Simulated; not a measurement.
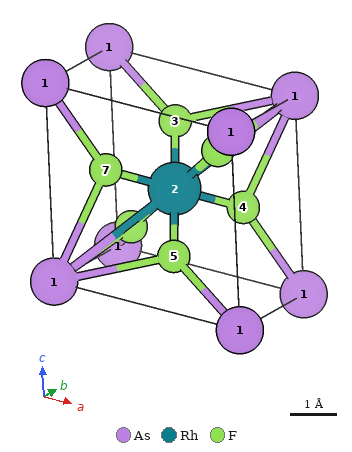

This is the input geometry for a relaxation of a crystal of AsRhF₆ (built on the BaTiF6-166 type type). The picture is a ball-and-stick view of the cell of the calculation, seen slightly off an axis.

Theory: DFT, PBEsol, plane waves, PAW.

The input:
```yaml
crystal:
  lattice:
    - [3.43278489, 1.98191928, 2.23727519]
    - [-3.43278489, 1.98191928, 2.23727519]
    - [0.0, -3.96383856, 2.23727519]
  atoms:
    - { symbol: As, position: [0.0, 0.0, 0.0] }
    - { symbol: Rh, position: [0.5, 0.5, 0.5] }
    - { symbol: F, position: [0.42298831, 0.77290078, 0.77290078] }
    - { symbol: F, position: [0.77290078, 0.77290078, 0.42298831] }
    - { symbol: F, position: [0.57701169, 0.22709922, 0.22709922] }
    - { symbol: F, position: [0.22709922, 0.57701169, 0.22709922] }
    - { symbol: F, position: [0.22709922, 0.22709922, 0.57701169] }
    - { symbol: F, position: [0.77290078, 0.42298831, 0.77290078] }
kpoints:
  mp_grid: { grid: [6, 6, 6] }
hamiltonian:
  xc: pbesol
scf:
  occupations: { method: fermi_dirac, width: 0.03 }
relax:
  f_tol: 0.01
  cell: {}
  max_steps: 120
```

Run as
```bash
dft run input.yaml --threads 4 --pin off --max-ram 4608MiB --backend cpu --events-out ev --progress --plain --runs-dir out
```

Predict the outcome.

Answer. Over 10 accepted moves (13 points after the start) the energy falls by 3.299 eV per cell of the calculation. Largest force component: 4.6 eV/Å at the start, 0.0012 eV/Å at the end. Pressure: 33.47 GPa at the start and 0.00 GPa at the end. The SCF was repeated 3 times at an unchanged geometry on a basis and grid sized afresh for the cell, which shifted the energy by 6.6 meV per cell of the calculation at most. The largest moves relative to the cell, 0.23 Å, are those of F3, F4, F5, F6, F7 and F8. F8 goes along [2 1 2]. As and Rh stay in place. The volume changes by −3.3 %, with a = b = c 4.552 → 4.477 Å (−1.6 %), α 97.9° → 95.6°, β 97.9° → 95.6°, γ 97.9° → 95.6°. Near-neighbour distances that change, for instance: Rh2–F3 1.739 → 1.929 Å, As1–F3 2.578 → 2.406 Å, As1–Rh2 3.356 → 3.480 Å, As1–F3 (another image) 2.692 → 2.606 Å. Among the angles between lasting bonds that change: F3–Rh2–F4 87.4° → 79.6°, F3–Rh2–F6 92.6° → 100.4°. The space group stays R-3m (No. 166).

History of the run:

```json
{"step": "0", "E − E(0), meV/atom": "0.00", "largest force component, eV/Å": "4.6081", "pressure, GPa": "33.47", "volume, Å³/atom": "11.416", "note": ""}
{"step": "1", "E − E(0), meV/atom": "-326.37", "largest force component, eV/Å": "1.6848", "pressure, GPa": "11.48", "volume, Å³/atom": "11.227", "note": ""}
{"step": "2", "E − E(0), meV/atom": "-408.70", "largest force component, eV/Å": "0.2303", "pressure, GPa": "2.50", "volume, Å³/atom": "11.103", "note": ""}
{"step": "3", "E − E(0), meV/atom": "-410.86", "largest force component, eV/Å": "0.1367", "pressure, GPa": "-0.06", "volume, Å³/atom": "11.182", "note": ""}
{"step": "4", "E − E(0), meV/atom": "-412.51", "largest force component, eV/Å": "0.0572", "pressure, GPa": "0.31", "volume, Å³/atom": "11.068", "note": ""}
{"step": "5", "E − E(0), meV/atom": "-413.07", "largest force component, eV/Å": "0.0192", "pressure, GPa": "0.12", "volume, Å³/atom": "11.052", "note": ""}
{"step": "6", "E − E(0), meV/atom": "-412.87", "largest force component, eV/Å": "0.0117", "pressure, GPa": "-0.17", "volume, Å³/atom": "11.093", "note": ""}
{"step": "7", "E − E(0), meV/atom": "-412.97", "largest force component, eV/Å": "0.0003", "pressure, GPa": "0.00", "volume, Å³/atom": "11.078", "note": ""}
{"step": "8", "E − E(0), meV/atom": "-412.15", "largest force component, eV/Å": "0.0011", "pressure, GPa": "-0.13", "volume, Å³/atom": "11.078", "note": "same geometry, new basis"}
{"step": "9", "E − E(0), meV/atom": "-412.50", "largest force component, eV/Å": "0.0003", "pressure, GPa": "0.04", "volume, Å³/atom": "11.046", "note": ""}
{"step": "10", "E − E(0), meV/atom": "-412.49", "largest force component, eV/Å": "0.0000", "pressure, GPa": "-0.01", "volume, Å³/atom": "11.050", "note": ""}
{"step": "11", "E − E(0), meV/atom": "-412.33", "largest force component, eV/Å": "0.0002", "pressure, GPa": "-0.04", "volume, Å³/atom": "11.050", "note": "same geometry, new basis"}
{"step": "12", "E − E(0), meV/atom": "-412.38", "largest force component, eV/Å": "0.0012", "pressure, GPa": "0.00", "volume, Å³/atom": "11.043", "note": ""}
{"step": "13", "E − E(0), meV/atom": "-412.34", "largest force component, eV/Å": "0.0012", "pressure, GPa": "0.00", "volume, Å³/atom": "11.043", "note": "same geometry, new basis"}
```

The structure at the end:

```
As Rh F
1.0
     3.31561    1.91427    2.31993
    -3.31561    1.91427    2.31993
     0.00000   -3.82853    2.31993
As Rh F
1 1 6
Direct
  0.00000 0.00000 0.00000
  0.50000 0.50000 0.50000
  0.43823 0.81085 0.81085
  0.81085 0.81085 0.43823
  0.56177 0.18915 0.18915
  0.18915 0.56177 0.18915
  0.18915 0.18915 0.56177
  0.81085 0.43823 0.81085
```

After the run, drawn alike:

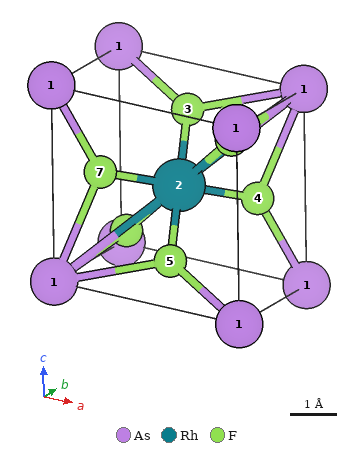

Cost: the PBEsol relaxation behind this (8 atoms in its input) took 75 s of wall time on 4 threads of AMD EPYC (Zen 3), with a peak memory of 0.51 GiB. The host was shared, and the program was a development build.
